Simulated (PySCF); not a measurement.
# Property calculation, with input and output: BCl₂

System: BCl₂, multiplicity 2, SMILES Cl[B]Cl.
Method: HF/def2-SVP, UHF (PySCF 2.14.0).

The run did not end well. The geometry comes from this level: PBE0-D4/def2-TZVP.

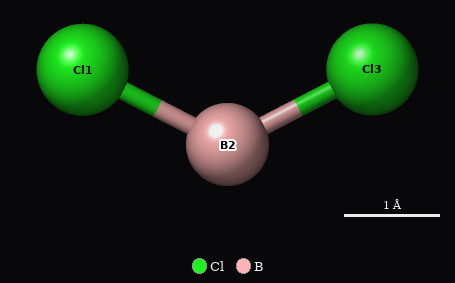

The structure as given in the input (ball-and-stick view, seen on its broad side; atoms are numbered from 1 in the order of the input). Bond lengths as drawn: B–Cl 1.72 Å.

Input (input.py):
```python
# Cl[B]Cl
from pyscf import gto

molecule = gto.M(
    atom=[
    ('Cl', (0.371500, -1.525600, 0.030000)),
    ('B', (-0.463900, -0.050300, -0.256900)),
    ('Cl', (0.081500, 1.511100, 0.213700)),
],
    max_memory=40,
    spin=1,
    basis='def2-svp',
    verbose=4,
    charge=0,
)

hf = molecule.UHF()
hf.max_cycle = 60
hf.direct_scf_tol = 1e-05
hf.conv_tol = 1e-08
hf.kernel()

e_tot = hf.e_tot
print('E(%s) = %.9f' % ('HF', e_tot))
dip = hf.dip_moment()
pop, q = hf.mulliken_pop()
quad = hf.quad_moment()
```

Run as:
```bash
OMP_NUM_THREADS=1 python input.py
```

The program's output:
```
PySCF version 2.14.0

[INPUT] num. atoms = 3
[INPUT] num. electrons = 39
[INPUT] charge = 0
[INPUT] spin (= nelec alpha-beta = 2S) = 1
[INPUT] symmetry False subgroup None
[INPUT] Mole.unit = angstrom
[INPUT] Symbol           X                Y                Z      unit          X                Y                Z       unit  Magmom
[INPUT]  1 Cl     0.371500000000  -1.525600000000   0.030000000000 AA    0.702033255276  -2.882966175636   0.056691783737 Bohr   0.0
[INPUT]  2 B     -0.463900000000  -0.050300000000  -0.256900000000 AA   -0.876643949186  -0.095053224066  -0.485470641401 Bohr   0.0
[INPUT]  3 Cl     0.081500000000   1.511100000000   0.213700000000 AA    0.154012679152   2.855565146830   0.403834472820 Bohr   0.0

nuclear repulsion = 102.359078510122
number of shells = 22
number of NR pGTOs = 96
number of NR cGTOs = 50
basis = def2-svp
ecp = {}

******** <class 'pyscf.scf.uhf.UHF'> ********
method = UHF
initial guess = minao
damping factor = 0
level_shift factor = 0
DIIS = <class 'pyscf.scf.diis.CDIIS'>
diis_start_cycle = 1
diis_space = 8
diis_damp = 0
SCF conv_tol = 1e-08
SCF conv_tol_grad = None
SCF max_cycles = 60
direct_scf = True
direct_scf_tol = 1e-05
number electrons alpha = 20  beta = 19
Set gradient conv threshold to 0.0001
init E= -943.734819489951
  alpha nocc = 20  HOMO = -0.0924477131912864  LUMO = 0.0541867792815243
  beta  nocc = 19  HOMO = -0.430257572749528  LUMO = -0.0924477131912864

WARN: HOMO -0.0924477131912864 >= LUMO -0.0924477131912864

cycle= 1 E= -943.323059683306  delta_E= 0.412  |g|= 0.274  |ddm|= 1.47
  alpha nocc = 20  HOMO = -0.374156452349899  LUMO = 0.0511824513878369
  beta  nocc = 19  HOMO = -0.468157826983363  LUMO = 0.00445104890710968
  HOMO = -0.37415645235  LUMO = 0.00445104890711  gap/eV = 10.30243
cycle= 2 E= -943.376812594425  delta_E= -0.0538  |g|= 0.141  |ddm|= 0.517
  alpha nocc = 20  HOMO = -0.34089088721638  LUMO = 0.105819765918422
  beta  nocc = 19  HOMO = -0.468397193151108  LUMO = 0.0685042287584263
  HOMO = -0.340890887216  LUMO = 0.0685042287584  gap/eV = 11.14021
cycle= 3 E= -943.390820838113  delta_E= -0.014  |g|= 0.0386  |ddm|= 0.183
  alpha nocc = 20  HOMO = -0.355883449107759  LUMO = 0.110629886622547
  beta  nocc = 19  HOMO = -0.464152804571974  LUMO = 0.0821009076674672
  HOMO = -0.355883449108  LUMO = 0.0821009076675  gap/eV = 11.91816
cycle= 4 E= -943.393718562688  delta_E= -0.0029  |g|= 0.0114  |ddm|= 0.14
  alpha nocc = 20  HOMO = -0.358607127910638  LUMO = 0.109340498568019
  beta  nocc = 19  HOMO = -0.465928597102451  LUMO = 0.0809166459067865
  HOMO = -0.358607127911  LUMO = 0.0809166459068  gap/eV = 11.96005
cycle= 5 E= -943.394146621184  delta_E= -0.000428  |g|= 0.00494  |ddm|= 0.0446
  alpha nocc = 20  HOMO = -0.358658650557487  LUMO = 0.110537118762432
  beta  nocc = 19  HOMO = -0.465232996539467  LUMO = 0.0820465549792169
  HOMO = -0.358658650557  LUMO = 0.0820465549792  gap/eV = 11.99220
cycle= 6 E= -943.394311569884  delta_E= -0.000165  |g|= 0.00177  |ddm|= 0.0193
  alpha nocc = 20  HOMO = -0.358809689546711  LUMO = 0.110749260185775
  beta  nocc = 19  HOMO = -0.465510353626904  LUMO = 0.0822850150624166
  HOMO = -0.358809689547  LUMO = 0.0822850150624  gap/eV = 12.00280
cycle= 7 E= -943.394287971652  delta_E= 2.36e-05  |g|= 0.000668  |ddm|= 0.00637
  alpha nocc = 20  HOMO = -0.35877236954157  LUMO = 0.110752251561395
  beta  nocc = 19  HOMO = -0.465503757993381  LUMO = 0.0821639782336243
  HOMO = -0.358772369542  LUMO = 0.0821639782336  gap/eV = 11.99849
cycle= 8 E= -943.394295978275  delta_E= -8.01e-06  |g|= 0.000684  |ddm|= 0.00183
  alpha nocc = 20  HOMO = -0.358791374006345  LUMO = 0.11072952141395
  beta  nocc = 19  HOMO = -0.465512542861516  LUMO = 0.0821303810499476
  HOMO = -0.358791374006  LUMO = 0.0821303810499  gap/eV = 11.99809
cycle= 9 E= -943.394379003886  delta_E= -8.3e-05  |g|= 0.000935  |ddm|= 0.00111
  alpha nocc = 20  HOMO = -0.358788333663002  LUMO = 0.110741412422555
  beta  nocc = 19  HOMO = -0.465511177045984  LUMO = 0.0821410578035175
  HOMO = -0.358788333663  LUMO = 0.0821410578035  gap/eV = 11.99830
cycle= 10 E= -943.39462504489  delta_E= -0.000246  |g|= 0.0009  |ddm|= 0.00014
  alpha nocc = 20  HOMO = -0.358793584761026  LUMO = 0.110731914113033
  beta  nocc = 19  HOMO = -0.465519797009419  LUMO = 0.0821370743172247
  HOMO = -0.358793584761  LUMO = 0.0821370743172  gap/eV = 11.99833
[... cycles 11 to 50 left out ...]
cycle= 51 E= -943.393821010301  delta_E= 0.000102  |g|= 0.000746  |ddm|= 0.00103
  alpha nocc = 20  HOMO = -0.359465174434388  LUMO = 0.110182758459225
  beta  nocc = 19  HOMO = -0.465645663693971  LUMO = 0.0814226411173617
  HOMO = -0.359465174434  LUMO = 0.0814226411174  gap/eV = 11.99717
cycle= 52 E= -943.393657187817  delta_E= 0.000164  |g|= 0.000689  |ddm|= 0.000191
  alpha nocc = 20  HOMO = -0.359464123913237  LUMO = 0.110182866876332
  beta  nocc = 19  HOMO = -0.465645523021792  LUMO = 0.0814228062030951
  HOMO = -0.359464123913  LUMO = 0.0814228062031  gap/eV = 11.99714
cycle= 53 E= -943.393564333551  delta_E= 9.29e-05  |g|= 0.000701  |ddm|= 7.16e-05
  alpha nocc = 20  HOMO = -0.359463774695509  LUMO = 0.110183445929066
  beta  nocc = 19  HOMO = -0.465645323733318  LUMO = 0.081422972205899
  HOMO = -0.359463774696  LUMO = 0.0814229722059  gap/eV = 11.99714
cycle= 54 E= -943.393565046886  delta_E= -7.13e-07  |g|= 0.000699  |ddm|= 1.97e-05
  alpha nocc = 20  HOMO = -0.359409533809437  LUMO = 0.110222805638524
  beta  nocc = 19  HOMO = -0.465615797332419  LUMO = 0.0814937912463138
  HOMO = -0.359409533809  LUMO = 0.0814937912463  gap/eV = 11.99759
cycle= 55 E= -943.393481019654  delta_E= 8.4e-05  |g|= 0.000663  |ddm|= 0.00201
  alpha nocc = 20  HOMO = -0.359381656285789  LUMO = 0.110252910418468
  beta  nocc = 19  HOMO = -0.465603242818377  LUMO = 0.0815192649276608
  HOMO = -0.359381656286  LUMO = 0.0815192649277  gap/eV = 11.99753
cycle= 56 E= -943.393627378645  delta_E= -0.000146  |g|= 0.000756  |ddm|= 0.000898
  alpha nocc = 20  HOMO = -0.359365724369047  LUMO = 0.110267127382983
  beta  nocc = 19  HOMO = -0.46557941161718  LUMO = 0.0815328757966589
  HOMO = -0.359365724369  LUMO = 0.0815328757967  gap/eV = 11.99746
cycle= 57 E= -943.393694472057  delta_E= -6.71e-05  |g|= 0.000659  |ddm|= 0.000642
  alpha nocc = 20  HOMO = -0.359373155695788  LUMO = 0.110257868875878
  beta  nocc = 19  HOMO = -0.465586299158773  LUMO = 0.081517309921364
  HOMO = -0.359373155696  LUMO = 0.0815173099214  gap/eV = 11.99724
cycle= 58 E= -943.39339409731  delta_E= 0.0003  |g|= 0.000956  |ddm|= 0.000775
  alpha nocc = 20  HOMO = -0.359371238819245  LUMO = 0.110247594101032
  beta  nocc = 19  HOMO = -0.465579540737753  LUMO = 0.0815245264236564
  HOMO = -0.359371238819  LUMO = 0.0815245264237  gap/eV = 11.99738
cycle= 59 E= -943.393269112374  delta_E= 0.000125  |g|= 0.000796  |ddm|= 0.00132
  alpha nocc = 20  HOMO = -0.359416191533427  LUMO = 0.110219027098277
  beta  nocc = 19  HOMO = -0.46561407490769  LUMO = 0.0814880027625706
  HOMO = -0.359416191533  LUMO = 0.0814880027626  gap/eV = 11.99761
cycle= 60 E= -943.393374541916  delta_E= -0.000105  |g|= 0.000828  |ddm|= 0.00121
```

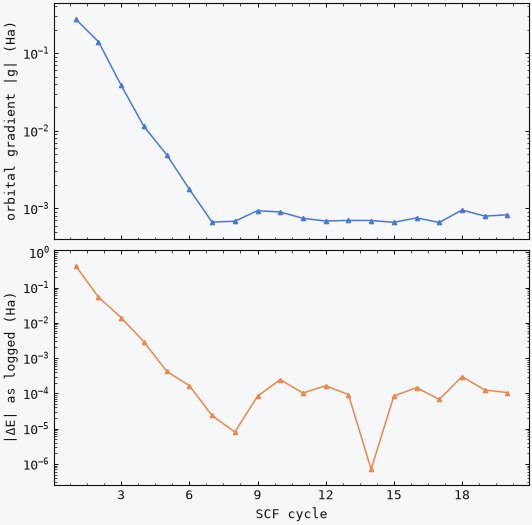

Convergence of the self-consistent field: orbital gradient |g| and size of the energy change against the SCF cycle. All cycles printed in the log are drawn one after another.

```
SCF not converged.
SCF energy = -943.393374541916 after 60 cycles  <S^2> = 0.75462183  2S+1 = 2.0046165
E(HF) = -943.393374542
Dipole moment(X, Y, Z, Debye): -0.02068,  0.00281, -0.01089
 ** Mulliken pop       alpha | beta **
pop of  0 Cl 1s        0.99973 | 0.99973
pop of  0 Cl 2s        0.99577 | 0.99569
pop of  0 Cl 3s        0.60629 | 0.60098
pop of  0 Cl 4s        0.35403 | 0.36051
pop of  0 Cl 2px       0.99086 | 0.99028
pop of  0 Cl 2py       0.98975 | 0.98978
pop of  0 Cl 2pz       0.99073 | 0.99067
pop of  0 Cl 3px       0.37289 | 0.34669
pop of  0 Cl 3py       0.33112 | 0.33199
pop of  0 Cl 3pz       0.36396 | 0.36094
pop of  0 Cl 4px       0.54343 | 0.53355
pop of  0 Cl 4py       0.45033 | 0.46074
pop of  0 Cl 4pz       0.56814 | 0.57191
pop of  0 Cl 3dxy      0.00528 | 0.00540
pop of  0 Cl 3dyz      0.00229 | 0.00206
pop of  0 Cl 3dz^2     0.00197 | 0.00186
pop of  0 Cl 3dxz      0.00081 | 0.00058
pop of  0 Cl 3dx2-y2    0.00480 | 0.00262
pop of  1 B 1s        0.99601 | 0.99490
pop of  1 B 2s        0.53977 | 0.31695
pop of  1 B 3s        0.18134 | 0.00201
pop of  1 B 2px       0.39388 | 0.08282
pop of  1 B 2py       0.29023 | 0.28127
pop of  1 B 2pz       0.17802 | 0.07178
pop of  1 B 3px       0.12901 | 0.04019
pop of  1 B 3py       0.00794 | 0.01227
pop of  1 B 3pz       0.08503 | 0.05006
pop of  1 B 3dxy      0.01864 | 0.01963
pop of  1 B 3dyz      0.01401 | 0.01368
pop of  1 B 3dz^2     0.00625 | 0.00615
pop of  1 B 3dxz      0.00323 | 0.00382
pop of  1 B 3dx2-y2    0.01570 | 0.01564
pop of  2 Cl 1s        0.99973 | 0.99973
pop of  2 Cl 2s        0.99575 | 0.99568
pop of  2 Cl 3s        0.60695 | 0.60152
pop of  2 Cl 4s        0.35242 | 0.35920
pop of  2 Cl 2px       0.99106 | 0.99056
pop of  2 Cl 2py       0.98959 | 0.98957
pop of  2 Cl 2pz       0.99064 | 0.99055
pop of  2 Cl 3px       0.38057 | 0.35751
pop of  2 Cl 3py       0.32613 | 0.32494
pop of  2 Cl 3pz       0.36117 | 0.35708
pop of  2 Cl 4px       0.56759 | 0.55824
pop of  2 Cl 4py       0.43248 | 0.44264
pop of  2 Cl 4pz       0.55961 | 0.56315
pop of  2 Cl 3dxy      0.00403 | 0.00367
pop of  2 Cl 3dyz      0.00315 | 0.00306
pop of  2 Cl 3dz^2     0.00180 | 0.00157
pop of  2 Cl 3dxz      0.00062 | 0.00044
pop of  2 Cl 3dx2-y2    0.00548 | 0.00373
In total            20.00000 | 19.00000
 ** Mulliken atomic charges   ( Nelec_alpha | Nelec_beta ) **
charge of  0Cl =     -0.11817  (     8.57218      8.54599 )
charge of  1B =      0.22976  (     2.85907      1.91117 )
charge of  2Cl =     -0.11159  (     8.56876      8.54283 )
Traceless quadrupole moment (Debye*A):
```

Outcome:

- outcome: not converged
- total energy: −943.393375 hartree
- basis functions: 50
- ⟨S²⟩: 0.755
- dipole moment: 0.02 D
- hardware: 1 thread of Arm Neoverse V2, 24 GiB of memory available, shared host
- wall time: 1.6 s
- peak memory: 0.12 GiB

Diagnosis:

The run did not converge. Its last values are not results. The SCF reached its limit of 60 cycles. The record of the run, not the program, notes: logged alpha LUMO and gap are faulty.
